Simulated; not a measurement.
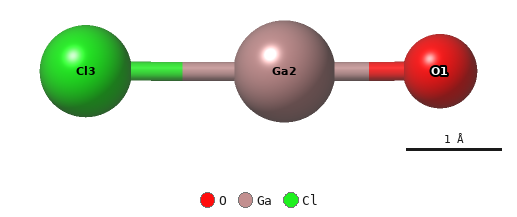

Fig. 1: The input geometry (ball-and-stick view, seen on its broad side; atoms are numbered from 1 in the order of the input). Sticks mark near contacts. Bond lengths as drawn: Cl–Ga 2.09 Å and Ga–O 1.64 Å.

Run report: GaClO, single-point calculation

System: GaClO.
Method: wB97M-V/def2-SVP, RKS.

The geometry was optimised with wB97X-V/def2-SVP.

**Input**
```yaml
basis:
  gaussian:
    orbitals: def2-SVP
crystal:
  periodic: [false, false, false]
  atoms:
    - {symbol: O, position_ang: [0.469032, 1.324690, 1.151431]}
    - {symbol: Ga, position_ang: [0.511790, -0.157916, 0.453860]}
    - {symbol: Cl, position_ang: [0.561678, -2.047074, -0.439891]}
hamiltonian:
  xc: {name: wB97M-V}
```

Machine: 1 thread of Arm Neoverse V2, 24 GiB of memory available, shared host.

Launch command:
```bash
dft run job.yaml --threads 1 --pin off --max-ram 3480MiB --events-out events.jsonl --progress --plain --runs-dir runs
```

**The program's output**
```
Functional definition: wB97M-V
  name "wB97M-V"
  parameter omega = 0.3/bohr
  parameter cx = 0.15
  parameter cx01 = 1.007
  parameter cx10 = 0.259
  parameter css00 = 0.443
  parameter css04 = -1.437
  parameter css10 = -4.535
  parameter css20 = -3.390
  parameter css43 = 4.278
  parameter cos00 = 1.000
  parameter cos10 = 1.358
  parameter cos20 = 2.924
  parameter cos21 = -8.812
  parameter cos60 = -1.390
  parameter cos61 = 9.142
  parameter b = 6.0
  parameter c = 0.01
  gx(w, u) = 1 - cx + cx01*u + cx10*w
  gss(w, u) = css00 + css04*u^4 + css10*w + css20*w^2 + css43*w^4*u^3
  gos(w, u) = cos00 + cos10*w + (cos20 + cos21*u)*w^2 + (cos60 + cos61*u)*w^6
  exchange = spin_sum(e_x_unif_sr(omega)*gx(b97_w, b97_u_x)) + cx*exact_x_sr(omega) + exact_x_lr(omega)
  correlation = spin_sum(e_c_pw_mod_same_spin*gss(b97_w, b97_u_same))
      + integral(e_c_pw_mod_opposite_spin*gos(b97_w_opposite, b97_u_opposite)) + vv10(b, c)
603 factors; integrals over basis functions are off by at most 9.8e-4 eV
133 factors; integrals over basis functions are off by at most 1.8e-5 eV
mean field evaluation 1: about -66923.2103 eV, gradient 6.3e1 eV
mean field evaluation 2: about -66865.7404 eV, gradient 1.7e2 eV
mean field evaluation 4: about -66931.6974 eV, gradient 7.7e0 eV
mean field evaluation 8: about -66931.7990 eV, gradient 1.0e-1 eV
mean field evaluation 16: about -66931.7991 eV, gradient 3.3e-5 eV
mean field -66931.79905260 eV, -2459.6982471801 hartree, gradient 3.3e-5 eV, S^2 0.000000; 0 other end points of the search recorded, 0 dependent functions left out
reference -66931.79908892 eV, -2459.6982485149 hartree; 28, 28 occupied and 36, 36 virtual orbitals, 603 factors
Total energy: -66931.79908892 eV, -2459.6982485149 hartree
```

**Results in brief**

```csv
quantity,value
outcome,converged
total energy,−2459.698249 hartree
basis functions,64
SCF solution under orbital rotations,stable
wall time,5.4 s
peak memory,0.16 GiB
```
